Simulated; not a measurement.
# How the conductance of W/GaN/HfC changes with thickness, part 5 of 6

Aim: the conductance of W/GaN/HfC junctions as the barrier thickens. The lower electrode is W bcc(001), the upper one HfC rock salt(001); the barrier is GaN zinc blende(001) (Ga and Ga faces). In the first transport cell, after relaxation, the nearest pair of electrode and barrier is W–Ga at 2.84 Å, at a slant, at the lower face and C–Ga at 2.35 Å, at a slant, at the upper one. All share a net of side 3.17 Å, which strains the lower electrode by +0.0 %, the upper one by -3.6 % and the barrier by -1.5 %, against typed lattice constants near PBE's. The first steps treat the bulk electrodes alone.

PBE DFT, plane waves, PAW files (the session's first sound run).

So far, transmission at the Fermi level (a spin, zone mean): step 5 (the open system: T(E)) 3.4e-4. Also channels of the lower lead: step 5 1.26.

### 6. Conductance, atomic planes in the barrier 5, gap between the electrodes 8.48 Å

Level of this step: PBE DFT, plane waves, PAW files; ballistic transmission by layer matching between semi-infinite leads.

System of this step: W/GaN/HfC. The cell holds 40 atoms: 11 W, 3 Ga, 2 N, 12 C and 12 Hf. Its edges and angles: a = 3.170 Å, b = 3.170 Å, c = 64.443 Å, α = 90.0°, β = 90.0°, γ = 90.0°. Regions: left electrode, 11 atoms (11 W); barrier, 5 atoms (3 Ga and 2 N); right electrode, 24 atoms (12 C and 12 Hf). Vacuum lies along c.

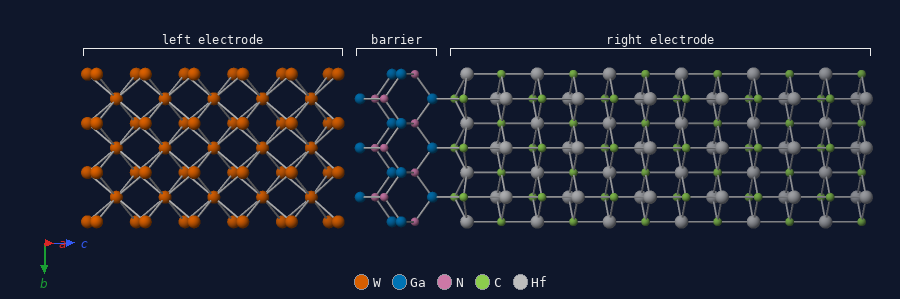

The cell of this step (tungsten orange, gallium blue, nitrogen pink, carbon green, hafnium light grey). 1×3×1 cells are drawn. Some periodic images of atoms are drawn too.

The conductance needs T(E) within ten thermal energies of the Fermi level, on steps under 1.5 kT, and a finer mesh (24×24), since the current can rest on few wavevectors.

The input, input.yaml:

```yaml
crystal:
  lattice:
    - [3.17, 0.0, 0.0]
    - [0.0, 3.17, 0.0]
    - [0.0, 0.0, 64.44347585]
  atoms:
    - { symbol: W, position: [0.0, 0.0, 0.1086223222] }
    - { symbol: W, position: [0.5, 0.5, 0.1334035936] }
    - { symbol: W, position: [0.0, 0.0, 0.158184865] }
    - { symbol: W, position: [0.5, 0.5, 0.1829661364] }
    - { symbol: W, position: [0.0, 0.0, 0.2077474078] }
    - { symbol: W, position: [0.5, 0.5, 0.2325286791] }
    - { symbol: W, position: [0.0, 0.0, 0.2573099505] }
    - { symbol: W, position: [0.5, 0.5, 0.2820912219] }
    - { symbol: W, position: [0.0, 0.0, 0.3068724933] }
    - { symbol: W, position: [0.5, 0.5, 0.3316537646] }
    - { symbol: W, position: [0.0, 0.0, 0.3543964888] }
    - { symbol: Ga, position: [0.5, 0.5, 0.3813491513] }
    - { symbol: "N", position: [0.0, 0.5, 0.4011232117] }
    - { symbol: Ga, position: [0.0, 0.0, 0.4184320718] }
    - { symbol: "N", position: [0.5, 0.0, 0.4369920792] }
    - { symbol: Ga, position: [0.5, 0.5, 0.454924213] }
    - { symbol: C, position: [0.0, 0.5, 0.481898784] }
    - { symbol: Hf, position: [0.5, 0.0, 0.4900214047] }
    - { symbol: C, position: [0.5, 0.0, 0.5249378063] }
    - { symbol: Hf, position: [0.0, 0.5, 0.5249378063] }
    - { symbol: C, position: [0.0, 0.5, 0.5615817935] }
    - { symbol: Hf, position: [0.5, 0.0, 0.5615817935] }
    - { symbol: C, position: [0.5, 0.0, 0.5982257806] }
    - { symbol: Hf, position: [0.0, 0.5, 0.5982257806] }
    - { symbol: C, position: [0.0, 0.5, 0.6348697677] }
    - { symbol: Hf, position: [0.5, 0.0, 0.6348697677] }
    - { symbol: C, position: [0.5, 0.0, 0.6715137549] }
    - { symbol: Hf, position: [0.0, 0.5, 0.6715137549] }
    - { symbol: C, position: [0.0, 0.5, 0.708157742] }
    - { symbol: Hf, position: [0.5, 0.0, 0.708157742] }
    - { symbol: C, position: [0.5, 0.0, 0.7448017292] }
    - { symbol: Hf, position: [0.0, 0.5, 0.7448017292] }
    - { symbol: C, position: [0.0, 0.5, 0.7814457163] }
    - { symbol: Hf, position: [0.5, 0.0, 0.7814457163] }
    - { symbol: C, position: [0.5, 0.0, 0.8180897035] }
    - { symbol: Hf, position: [0.0, 0.5, 0.8180897035] }
    - { symbol: C, position: [0.0, 0.5, 0.8547336906] }
    - { symbol: Hf, position: [0.5, 0.0, 0.8547336906] }
    - { symbol: C, position: [0.5, 0.0, 0.8913776778] }
    - { symbol: Hf, position: [0.0, 0.5, 0.8913776778] }
kpoints:
  mp_grid: { grid: [8, 8, 1] }
scf:
  occupations: { method: fermi_dirac, width: 0.1 }
  max_iter: 150
hamiltonian:
  xc: pbe
output:
  transmission:
    kmesh: [24, 24]
    e_range: [-0.26, 0.27]
    de: 0.0375
    leads: [[4, 5], [28, 30]]
```

The run is started by

```console
dft run input.yaml --threads 4 --pin off --max-ram 10240MiB --backend cpu --events-out ev --progress --plain --runs-dir out
```

Numbers of over 12 decimals in the logs are rounded to 6 here.

Log:

```text
[...]
Crystal: 40 atoms, lattice volume = 647.586 Å³
Basis set: ecut = 420 eV, 12727 PW (Γ)
Bands: 338, of which v1, the nominal top of the filled ones, is band 282 counted from 1 (281 counted from 0)
Symmetry: 4 space group operations
[...]
k-points: 25 of 64
[...]
SCF iter   1: F=—  HF=-318033.310285 eV  |F-HF|=—  |Δ(HF+E_count)|=         —  Δρ=7.39e-3  dr2=2.09e1  ethr=1.77e-3  ⟨swp⟩=7.0  Hψ=32922  notcnv=0  defer=338
[...]
SCF iter   9: F=-318033.126482 eV  HF=-318033.126482 eV  |F-HF|=6.98e-9  |Δ(HF+E_count)|=   1.83e-7  Δρ=3.06e-6  dr2=8.82e-8  ethr=1.78e-11  ⟨swp⟩=21.6  Hψ=48221  notcnv=0
SCF 1 converged in 9 iterations: F = -318033.126482 eV  dr2 = 8.82e-8
[...]
transmission: 814 of 8112 steps passed
transmission: 1626 of 8112 steps passed
[...]
transmission: 8112 of 8112 steps passed
SCF converged after 9 iterations
Free energy (F): -318033.126482 eV
[...]
Internal energy: -318032.740204 eV  (E = F + TS)
E sigma→0 (E₀):  -318032.933343 eV
Entropy (-TS):   -0.386278 eV (-9.657 meV/atom)
Fermi energy:    15.920751 eV
[...]
--- Band table (eV; the first three rows and the last of 25) ---
  k-point 0: bands = [... 278 lower, 15.9712, 16.0153, 16.0154, 16.0295, 16.0492, 16.0901, 16.0915, 16.1139, ... 52 higher]
  k-point 1: bands = [... 278 lower, 15.8189, 15.8775, 15.8916, 15.9352, 15.9866, 16.1368, 16.2098, 16.3311, ... 52 higher]
  k-point 2: bands = [... 278 lower, 15.4590, 15.6928, 15.8132, 16.0509, 16.2141, 16.3096, 16.5416, 16.5618, ... 52 higher]
  k-point 24: bands = [... 278 lower, 15.8139, 16.0962, 16.0982, 16.1153, 16.3199, 16.5189, 16.5259, 16.8006, ... 52 higher]
--- Transmission ---
  basis      : 89 plane waves across, 48 finite elements along
  points     : 169, standing for a mesh of 24 x 24
  filling    : by the input's occupations and mesh, since the crystals that have channels conduct as metals do. If one of these is a semiconductor, that mesh has misplaced its level
[...]
filled         : 34.7 meV under the level at which it is neutral
    channels       : 1.177083e0 a spin
    conductance    : 9.1432e14 S/m² at 300 K; may be off by some 0.0 % by where its bands' edges are placed, 7.7 % from the k-mesh, 2.9 % from the distance to neutral
    slowest decay  : 0.0380 /Å at (0.2500, 0.2917)
[...]
filled         : 12.0 meV under the level at which it is neutral
    channels       : 3.576389e-1 a spin
[...]
slowest decay  : 0.0168 /Å at (0.5000, 0.5000)
  junction   : crystal 0 to crystal 1, 14.88 to 43.76 Å
    transmission   : 2.076703e-3 a spin
    conductance    : 1.8045e12 S/m² at 300 K (1.7690e12 on every other point, 1.8126e12 on every other energy)
    error estimate : 0.4 % from the energy spacing and 0.0 % from band edges of the leads and from resonances (wavevectors taken as independent; lower de), 72.9 % from the k-mesh, 63.3 % from the steps of its leads' Hamiltonians or their offsets (lay more layers), 4.7 % from the distance to neutral
    resistance     : 5.5178e-1 Ω µm² beyond half of each lead's own
```

Run time: 9.1 min. Hardware: 4 threads of Arm Neoverse V2, shared host; peak memory 6.4 GiB.

Numbers from this step:

```
free energy                                         : -318033.1265 eV
Fermi energy                                        : 15.92 eV
transmission at the Fermi level (a spin, zone mean) : 0.002077
channels of the lower lead                          : 1.177
channels of the upper lead                          : 0.3576
potential step in the lower lead                    : 68.5 meV
ballistic conductance of the lower lead             : 9.14e14 S/m²
potential step in the upper lead                    : 13.9 meV
ballistic conductance of the upper lead             : 2.70e14 S/m²
junction conductance                                : 1.80e12 S/m²
error estimates by source, in the log's order       : 0.4, 0, 72.9, 63.3, 4.7 %
resistance-area product beyond the leads            : 0.5518 Ω um²
```

One spin. Transmission, zone mean against energy, zero at the Fermi level:

| energy (eV) | transmission, zone mean |
| --- | --- |
| -0.260 | 0.00274 |
| -0.223 | 0.00260 |
| -0.185 | 0.00273 |
| -0.147 | 0.00272 |
| -0.110 | 0.00282 |
| -0.072 | 0.00269 |
| -0.035 | 0.00222 |
| 0.003 | 0.00208 |
| 0.040 | 0.00253 |
| 0.077 | 0.00297 |
| 0.115 | 0.00231 |
| 0.152 | 0.00153 |
| 0.190 | 0.00136 |
| 0.228 | 0.00101 |
| 0.265 | 7.8e-4 |

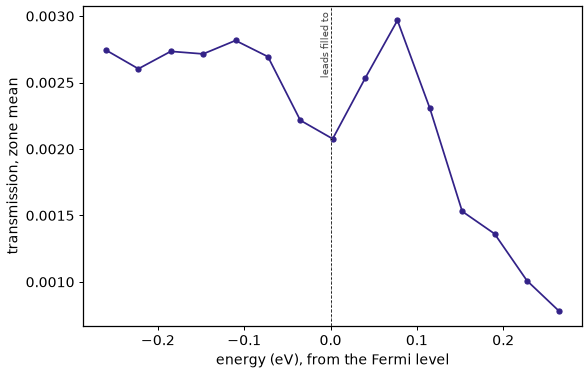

Transmission, zone mean against energy.

One spin. Open channels, zone mean against energy, zero at the Fermi level:

| energy (eV) | lower lead | upper lead |
| --- | --- | --- |
| -0.260 | 1.18 | 0.306 |
| -0.223 | 1.14 | 0.309 |
| -0.185 | 1.16 | 0.316 |
| -0.147 | 1.16 | 0.337 |
| -0.110 | 1.13 | 0.330 |
| -0.072 | 1.14 | 0.365 |
| -0.035 | 1.15 | 0.330 |
| 0.003 | 1.18 | 0.358 |
| 0.040 | 1.25 | 0.347 |
| 0.077 | 1.24 | 0.375 |
| 0.115 | 1.29 | 0.368 |
| 0.152 | 1.38 | 0.361 |
| 0.190 | 1.41 | 0.375 |
| 0.228 | 1.46 | 0.427 |
| 0.265 | 1.55 | 0.420 |

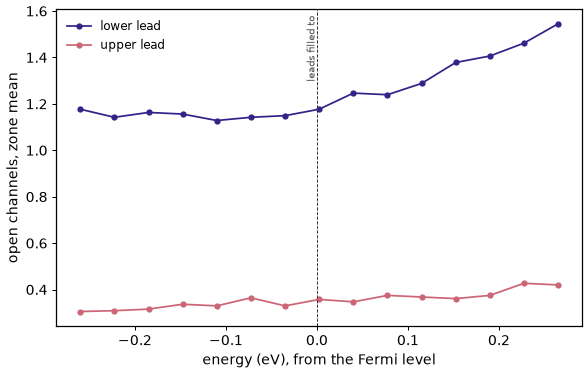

Open channels, zone mean, plotted against energy.

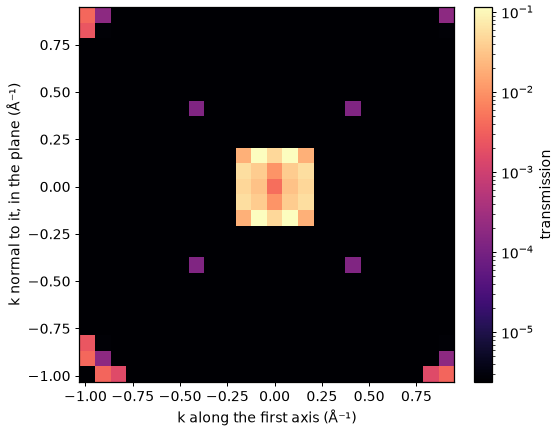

Transmission over k1 and k2. At 0.0025 eV from the Fermi level; zeros and values more than six decades under the largest are shown at that floor.

G = 1.8e12 S/m² (1/G = 0.554 Ω µm²). The largest error estimate is 73 %, from the mesh across the current. In the worse lead the potential repeats within 68 meV, which the program flags as too much for a lead, so G carries that doubt. By hand, Landauer's formula with T at one energy: G = (e²/h) ΣT / A = 3.874e-5 S × 0.00415 / 10.05 Å² = 1.6e12 S/m², with T summed over both spins. The printed value averages T over the Fermi window and is 1.1 times this.

### 7. Conductance, atomic planes in the barrier 7, gap between the electrodes 10.79 Å

System of this step: W/GaN/HfC. The cell holds 42 atoms: 11 W, 4 Ga, 3 N, 12 C and 12 Hf. Its edges and angles: a = 3.170 Å, b = 3.170 Å, c = 66.754 Å, α = 90.0°, β = 90.0°, γ = 90.0°. Regions: left electrode, 11 atoms (11 W); barrier, 7 atoms (4 Ga and 3 N); right electrode, 24 atoms (12 C and 12 Hf). Vacuum lies along c.

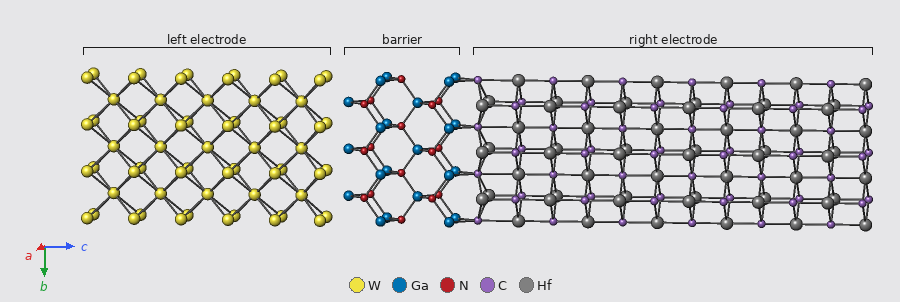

The cell of this step (tungsten yellow, gallium blue, nitrogen red, carbon purple, hafnium grey). 1×3×1 cells are drawn. Some periodic images of atoms are drawn too.

Barrier layers are added or taken out in the middle, and the relaxed faces stay.

The input, input.yaml:

```yaml
crystal:
  lattice:
    - [3.17, 0.0, 0.0]
    - [0.0, 3.17, 0.0]
    - [0.0, 0.0, 66.7541353452]
  atoms:
    - { symbol: W, position: [0.0, 0.0, 0.1048624173] }
    - { symbol: W, position: [0.5, 0.5, 0.128785898] }
    - { symbol: W, position: [0.0, 0.0, 0.1527093786] }
    - { symbol: W, position: [0.5, 0.5, 0.1766328592] }
    - { symbol: W, position: [0.0, 0.0, 0.2005563398] }
    - { symbol: W, position: [0.5, 0.5, 0.2244798205] }
    - { symbol: W, position: [0.0, 0.0, 0.2484033011] }
    - { symbol: W, position: [0.5, 0.5, 0.2723267817] }
    - { symbol: W, position: [0.0, 0.0, 0.2962502624] }
    - { symbol: W, position: [0.5, 0.5, 0.320173743] }
    - { symbol: W, position: [0.0, 0.0, 0.3421292396] }
    - { symbol: Ga, position: [0.5, 0.5, 0.3681489498] }
    - { symbol: "N", position: [0.0, 0.5, 0.3872385414] }
    - { symbol: Ga, position: [0.0, 0.0, 0.4039482644] }
    - { symbol: "N", position: [0.5, 0.0, 0.4218309276] }
    - { symbol: Ga, position: [0.5, 0.5, 0.4385646262] }
    - { symbol: "N", position: [0.0, 0.5, 0.456480304] }
    - { symbol: Ga, position: [0.0, 0.0, 0.4737917264] }
    - { symbol: C, position: [0.5, 0.0, 0.4998325867] }
    - { symbol: Hf, position: [0.0, 0.5, 0.5076740471] }
    - { symbol: C, position: [0.0, 0.5, 0.5413818358] }
    - { symbol: Hf, position: [0.5, 0.0, 0.5413818358] }
    - { symbol: C, position: [0.5, 0.0, 0.5767574105] }
    - { symbol: Hf, position: [0.0, 0.5, 0.5767574105] }
    - { symbol: C, position: [0.0, 0.5, 0.6121329852] }
    - { symbol: Hf, position: [0.5, 0.0, 0.6121329852] }
    - { symbol: C, position: [0.5, 0.0, 0.6475085598] }
    - { symbol: Hf, position: [0.0, 0.5, 0.6475085598] }
    - { symbol: C, position: [0.0, 0.5, 0.6828841345] }
    - { symbol: Hf, position: [0.5, 0.0, 0.6828841345] }
    - { symbol: C, position: [0.5, 0.0, 0.7182597092] }
    - { symbol: Hf, position: [0.0, 0.5, 0.7182597092] }
    - { symbol: C, position: [0.0, 0.5, 0.7536352839] }
    - { symbol: Hf, position: [0.5, 0.0, 0.7536352839] }
    - { symbol: C, position: [0.5, 0.0, 0.7890108586] }
    - { symbol: Hf, position: [0.0, 0.5, 0.7890108586] }
    - { symbol: C, position: [0.0, 0.5, 0.8243864333] }
    - { symbol: Hf, position: [0.5, 0.0, 0.8243864333] }
    - { symbol: C, position: [0.5, 0.0, 0.859762008] }
    - { symbol: Hf, position: [0.0, 0.5, 0.859762008] }
    - { symbol: C, position: [0.0, 0.5, 0.8951375827] }
    - { symbol: Hf, position: [0.5, 0.0, 0.8951375827] }
kpoints:
  mp_grid: { grid: [8, 8, 1] }
scf:
  occupations: { method: fermi_dirac, width: 0.1 }
  max_iter: 150
hamiltonian:
  xc: pbe
output:
  transmission:
    kmesh: [24, 24]
    e_range: [-0.26, 0.27]
    de: 0.0375
    leads: [[4, 5], [30, 32]]
```

Log:

```text
[...]
Crystal: 42 atoms, lattice volume = 670.806 Å³
Basis set: ecut = 420 eV, 13199 PW (Γ)
Bands: 349, of which v1, the nominal top of the filled ones, is band 291 counted from 1 (290 counted from 0)
Symmetry: 4 space group operations
[...]
k-points: 25 of 64
[...]
SCF iter   1: F=—  HF=-322201.133751 eV  |F-HF|=—  |Δ(HF+E_count)|=         —  Δρ=7.29e-3  dr2=2.06e1  ethr=1.77e-3  ⟨swp⟩=7.0  Hψ=34116  notcnv=0  defer=395
[...]
SCF iter  10: F=-322200.958664 eV  HF=-322200.958664 eV  |F-HF|=1.18e-8  |Δ(HF+E_count)|=   3.47e-8  Δρ=1.17e-6  dr2=2.19e-8  ethr=1.72e-11  ⟨swp⟩=4.5  Hψ=21583  notcnv=0
SCF 1 converged in 10 iterations: F = -322200.958664 eV  dr2 = 2.19e-8
[...]
transmission: 882 of 8788 steps passed
transmission: 1758 of 8788 steps passed
[...]
transmission: 8788 of 8788 steps passed
SCF converged after 10 iterations
Free energy (F): -322200.958664 eV
[...]
Internal energy: -322200.561950 eV  (E = F + TS)
E sigma→0 (E₀):  -322200.760307 eV
Entropy (-TS):   -0.396713 eV (-9.446 meV/atom)
Fermi energy:    15.759122 eV
[...]
--- Band table (eV; the first three rows and the last of 25) ---
  k-point 0: bands = [... 287 lower, 15.8102, 15.8456, 15.8547, 15.8548, 15.8880, 15.9294, 15.9307, 15.9532, ... 54 higher]
  k-point 1: bands = [... 287 lower, 15.6576, 15.6792, 15.7166, 15.7737, 15.8263, 15.9761, 16.0487, 16.1560, ... 54 higher]
  k-point 2: bands = [... 287 lower, 15.3378, 15.5317, 15.6527, 15.8520, 16.0486, 16.1489, 16.3806, 16.4005, ... 54 higher]
  k-point 24: bands = [... 287 lower, 15.6524, 15.9358, 15.9378, 15.9624, 16.1616, 16.3586, 16.3658, 16.7238, ... 54 higher]
--- Transmission ---
  basis      : 89 plane waves across, 52 finite elements along
  points     : 169, standing for a mesh of 24 x 24
[...]
filled         : 34.4 meV under the level at which it is neutral
    channels       : 1.177083e0 a spin
[...]
slowest decay  : 0.0379 /Å at (0.2500, 0.2917)
[...]
filled         : 12.4 meV under the level at which it is neutral
    channels       : 3.576389e-1 a spin
[...]
slowest decay  : 0.0176 /Å at (0.5000, 0.5000)
  junction   : crystal 0 to crystal 1, 14.88 to 46.07 Å
    transmission   : 1.355238e-3 a spin
[...]
resistance     : 8.9585e-1 Ω µm² beyond half of each lead's own
```

The job ended after 12 min (4 threads; peak memory 6.9 GiB; 41 min of CPU time).

This step gave:

```yaml
free_energy: -322200.9587 eV
fermi_energy: 15.76 eV
transmission_at_the_fermi_level_a_spin_zone_mean: 0.001355
ballistic_conductance_of_the_lower_lead: 9.15e14 S/m²
potential_step_in_the_upper_lead: 14 meV
junction_conductance: 1.11e12 S/m²
error_estimates_by_source_in_the_log_s_order: 1.1, 0, 80.1, 51.2, 7.3 %
resistance_area_product_beyond_the_leads: 0.8959 Ω um²
```

One spin. The transmission, zone mean by energy, zero at the Fermi level:

| energy (eV) | transmission, zone mean |
| --- | --- |
| -0.260 | 0.00145 |
| -0.223 | 0.00152 |
| -0.185 | 0.00157 |
| -0.147 | 0.00148 |
| -0.110 | 0.00143 |
| -0.072 | 0.00137 |
| -0.035 | 0.00126 |
| 0.003 | 0.00136 |
| 0.040 | 0.00175 |
| 0.077 | 0.00166 |
| 0.115 | 0.00142 |
| 0.152 | 0.00112 |
| 0.190 | 0.00106 |
| 0.228 | 9.4e-4 |
| 0.265 | 7.7e-4 |

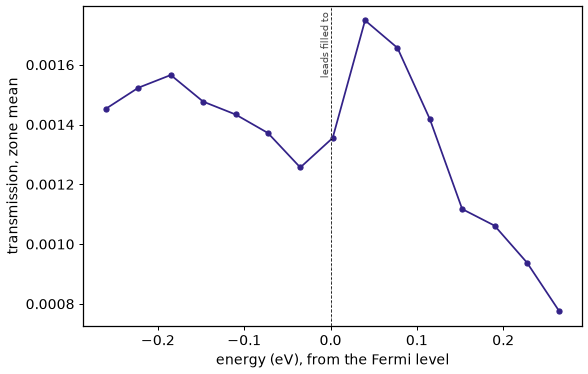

Transmission, zone mean against energy.

One spin. The open channels, zone mean by energy, zero at the Fermi level:

| energy (eV) | lower lead | upper lead |
| --- | --- | --- |
| -0.260 | 1.18 | 0.306 |
| -0.223 | 1.14 | 0.309 |
| -0.185 | 1.16 | 0.316 |
| -0.147 | 1.16 | 0.337 |
| -0.110 | 1.13 | 0.330 |
| -0.072 | 1.14 | 0.365 |
| -0.035 | 1.15 | 0.330 |
| 0.003 | 1.18 | 0.358 |
| 0.040 | 1.25 | 0.347 |
| 0.077 | 1.24 | 0.375 |
| 0.115 | 1.30 | 0.368 |
| 0.152 | 1.38 | 0.361 |
| 0.190 | 1.41 | 0.375 |
| 0.228 | 1.46 | 0.427 |
| 0.265 | 1.55 | 0.420 |

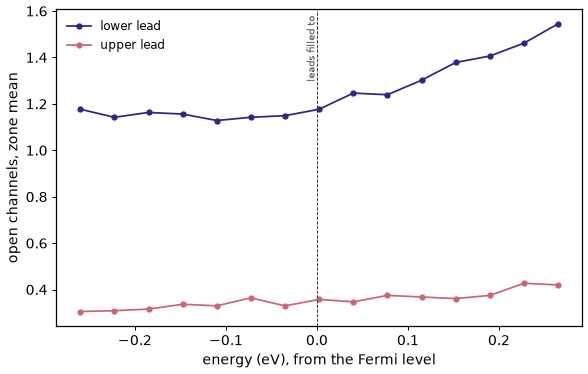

Open channels, zone mean against energy.

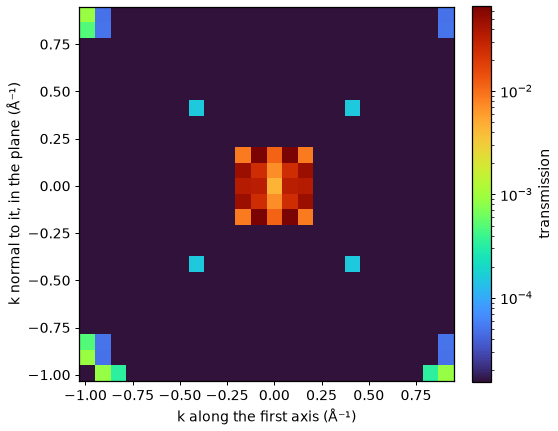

Transmission over k1 and k2. At 0.0025 eV from the Fermi level; zeros and values more than six decades under the largest are shown at that floor.

G = 1.1e12 S/m² (1/G = 0.898 Ω µm²), 0.62 times the step before of this kind, a change inside the error estimates. The largest error estimate is 80 %, from the mesh across the current. In the worse lead the potential repeats within 68 meV, which the program flags as too much for a lead, so G carries that doubt.

[end of part 5 of 6]

[Logs are printed without paths, hosts, clocks, repeated set-up lines and the standing remarks that a program may print on its own settings, such as how far it seeks lower states.]

[Hosts, paths, dates, database ids (printed as entryN), source tags and the programs' standing remarks are cut or masked in the printed files.]
